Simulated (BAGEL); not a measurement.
**HF/3-21G (density fitting with qzvpp-jkfit) run of C4H4S (SMILES C#CCC=S)**

Aim: the vertical singlet–triplet gap of C4H4S at HF/3-21G (density fitting with qzvpp-jkfit), from 2 runs. 

The results are computed with BAGEL 1.2.2.

3 further runs of the same task are left out: 3 set aside as unsound or not needed.

## (1) The molecule

C4H4S: 9 atoms, total charge 0, spin state singlet. SMILES: `C#CCC=S`. Geometry: relaxed at GFN2-xTB. This is one conformer, not always the lowest.

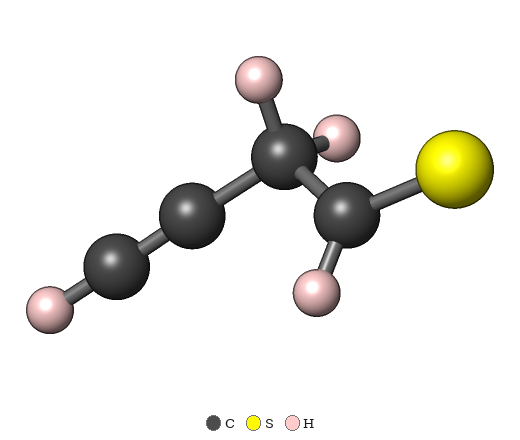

The structure, seen from a chosen angle (carbon dark grey, sulfur yellow, hydrogen pink).

## (2) A single-point energy at HF/3-21G (density fitting with qzvpp-jkfit)

File job.json:

```json
{ "bagel" : [

{
  "title" : "molecule",
  "basis" : "3-21g",
  "df_basis" : "qzvpp-jkfit",
  "angstrom" : true,
  "geometry" : [
    { "atom" : "C", "xyz" : [   -0.500560,   -0.417210,    2.097200 ] },
    { "atom" : "C", "xyz" : [   -0.041050,   -0.024850,    1.064640 ] },
    { "atom" : "C", "xyz" : [    0.487860,    0.427420,   -0.203920 ] },
    { "atom" : "C", "xyz" : [   -0.198870,   -0.191540,   -1.373830 ] },
    { "atom" : "S", "xyz" : [    0.167650,    0.144150,   -2.910240 ] },
    { "atom" : "H", "xyz" : [   -0.889990,   -0.749930,    3.012420 ] },
    { "atom" : "H", "xyz" : [    0.402650,    1.518340,   -0.273810 ] },
    { "atom" : "H", "xyz" : [    1.559480,    0.200100,   -0.258160 ] },
    { "atom" : "H", "xyz" : [   -0.987170,   -0.906480,   -1.154290 ] }
  ]
},
{
  "title" : "hf"
},
{
  "title" : "print",
  "file" : "orbitals.molden",
  "orbitals" : true
}

]}
```

Started as:

```
BAGEL_NUM_THREADS=1 BAGEL job.json > job.out
```

Output:

```text
* using 1 threads per process

  ===============================================================
  ===============================================================

  *** Geometry ***

  { "atom" : "C", "xyz" : [     -0.945921,     -0.788413,      3.963134 ] },
  { "atom" : "C", "xyz" : [     -0.077573,     -0.046960,      2.011878 ] },
  { "atom" : "C", "xyz" : [      0.921922,      0.807707,     -0.385353 ] },
  { "atom" : "C", "xyz" : [     -0.375810,     -0.361958,     -2.596162 ] },
  { "atom" : "S", "xyz" : [      0.316813,      0.272404,     -5.499557 ] },
  { "atom" : "H", "xyz" : [     -1.681837,     -1.417162,      5.692649 ] },
  { "atom" : "H", "xyz" : [      0.760898,      2.869247,     -0.517426 ] },
  { "atom" : "H", "xyz" : [      2.946990,      0.378134,     -0.487852 ] },
  { "atom" : "H", "xyz" : [     -1.865481,     -1.712999,     -2.181292 ] },

  Number of auxiliary basis functions:      500

  Since a DF basis is specified, we compute 2- and 3-index integrals:
    o Being stored without compression. Storage requirement is 0.013 GB

  Number of basis functions:       57
  Number of electrons      :       44

    * METHOD: MOLECULE                             0.20

  *** RHF ***

  === Nuclear Repulsion ===
   173.1395363272

      * DIIS with orbital gradients will be used.

  === RHF iteration (3-21g) ===
      0       -548.32309848          0.01482421           0.04
      1       -548.39388032          0.00747643           0.04
      2       -548.40810154          0.00291704           0.04
      3       -548.41104115          0.00061561           0.04
      4       -548.41115983          0.00016661           0.04
      5       -548.41117061          0.00004709           0.04
      6       -548.41117203          0.00001567           0.04
      7       -548.41117230          0.00000526           0.04
      8       -548.41117234          0.00000230           0.04
      9       -548.41117234          0.00000164           0.04
     10       -548.41117234          0.00000053           0.04
     11       -548.41117234          0.00000020           0.04
     12       -548.41117234          0.00000008           0.04
     13       -548.41117234          0.00000003           0.04
     14       -548.41117234          0.00000001           0.04
     15       -548.41117234          0.00000001           0.04
    * SCF iteration converged.

    * Permanent dipole moment:
           (    0.082507,     0.082421,    -0.973862) a.u.

    * METHOD: HF                                   0.80

    * METHOD: PRINT                                0.01

  ===============================================================
```

Wall time 1.1 s (1 thread of Arm Neoverse V1, shared host); peak memory 0.092 GiB.

## (3) The triplet, same level

File job.json:

```json
{ "bagel" : [

{
  "title" : "molecule",
  "basis" : "3-21g",
  "df_basis" : "qzvpp-jkfit",
  "angstrom" : true,
  "geometry" : [
    { "atom" : "C", "xyz" : [      -0.500560,      -0.417210,       2.097200 ] },
    { "atom" : "C", "xyz" : [      -0.041050,      -0.024850,       1.064640 ] },
    { "atom" : "C", "xyz" : [       0.487860,       0.427420,      -0.203920 ] },
    { "atom" : "C", "xyz" : [      -0.198870,      -0.191540,      -1.373830 ] },
    { "atom" : "S", "xyz" : [       0.167650,       0.144150,      -2.910240 ] },
    { "atom" : "H", "xyz" : [      -0.889990,      -0.749930,       3.012420 ] },
    { "atom" : "H", "xyz" : [       0.402650,       1.518340,      -0.273810 ] },
    { "atom" : "H", "xyz" : [       1.559480,       0.200100,      -0.258160 ] },
    { "atom" : "H", "xyz" : [      -0.987170,      -0.906480,      -1.154290 ] }
  ]
},

{ "title" : "uhf", "charge" : 0, "nopen" : 2 },

{ "title" : "print", "file" : "orbitals.molden", "orbitals" : true }

]}
```

Started as:

```
BAGEL_NUM_THREADS=1 BAGEL job.json > job.out
```

Output:

```text
* using 1 threads per process

  ===============================================================
  ===============================================================

  *** Geometry ***

  { "atom" : "C", "xyz" : [     -0.945921,     -0.788413,      3.963134 ] },
  { "atom" : "C", "xyz" : [     -0.077573,     -0.046960,      2.011878 ] },
  { "atom" : "C", "xyz" : [      0.921922,      0.807707,     -0.385353 ] },
  { "atom" : "C", "xyz" : [     -0.375810,     -0.361958,     -2.596162 ] },
  { "atom" : "S", "xyz" : [      0.316813,      0.272404,     -5.499557 ] },
  { "atom" : "H", "xyz" : [     -1.681837,     -1.417162,      5.692649 ] },
  { "atom" : "H", "xyz" : [      0.760898,      2.869247,     -0.517426 ] },
  { "atom" : "H", "xyz" : [      2.946990,      0.378134,     -0.487852 ] },
  { "atom" : "H", "xyz" : [     -1.865481,     -1.712999,     -2.181292 ] },

  Number of auxiliary basis functions:      500

  Since a DF basis is specified, we compute 2- and 3-index integrals:
    o Being stored without compression. Storage requirement is 0.013 GB

  Number of basis functions:       57
  Number of electrons      :       44

    * METHOD: MOLECULE                             0.20

  *** Open-shell HF ***

  === Nuclear Repulsion ===
   173.1395363272

      * DIIS with orbital gradients will be used.

  === UHF iteration (3-21g) ===
      0       -548.26945873          0.02745976           0.09
      1       -548.34995203          0.00804926           0.08
      2       -548.36021857          0.00345851           0.08
      3       -548.36251044          0.00198213           0.08
      4       -548.36354785          0.00073874           0.08
      5       -548.36381207          0.00031501           0.08
      6       -548.36393756          0.00008975           0.09
      7       -548.36395398          0.00003352           0.09
      8       -548.36396028          0.00001435           0.09
      9       -548.36396640          0.00000416           0.09
     10       -548.36396974          0.00000301           0.09
     11       -548.36397270          0.00000250           0.09
     12       -548.36397744          0.00000204           0.09
     13       -548.36398174          0.00000178           0.09
     14       -548.36398793          0.00000150           0.09
     15       -548.36399429          0.00000118           0.09
     16       -548.36400177          0.00000084           0.09
     17       -548.36400293          0.00000059           0.09
     18       -548.36400378          0.00000039           0.09
     19       -548.36400396          0.00000025           0.09
     20       -548.36400401          0.00000019           0.09
     21       -548.36400406          0.00000012           0.09
     22       -548.36400409          0.00000009           0.09
     23       -548.36400410          0.00000008           0.09
     24       -548.36400411          0.00000004           0.09
     25       -548.36400411          0.00000002           0.09
     26       -548.36400411          0.00000002           0.09
     27       -548.36400411          0.00000001           0.09
     28       -548.36400411          0.00000001           0.09
    * SCF iteration converged.

    * S^2 (UHF) is 2.0180

    * Permanent dipole moment:
           (    0.033638,     0.035769,    -0.318478) a.u.

    * METHOD: UHF                                  2.64

    * METHOD: PRINT                                0.01

  ===============================================================
```

Run time: 3 s. Hardware: 1 thread of Arm Neoverse V1, shared host; peak memory 0.092 GiB.

## (4) Outcome

At HF/3-21G (density fitting with qzvpp-jkfit):

| quantity | value |
| --- | --- |
| singlet: total energy | -548.41117 Eh |
| singlet: dipole moment | 2.49 D |
| singlet: HOMO energy | -9.55 eV |
| singlet: LUMO energy | 1.44 eV |
| singlet: HOMO–LUMO gap | 10.99 eV |
| triplet: total energy | -548.36400 Eh |
| triplet: dipole moment | 0.82 D |
| triplet: ⟨S²⟩ | 2.018 |
| vertical energy of the triplet above the singlet | 1.284 eV |

**Reading.** At this shape the triplet lies 1.28 eV (124 kJ/mol) above the singlet.
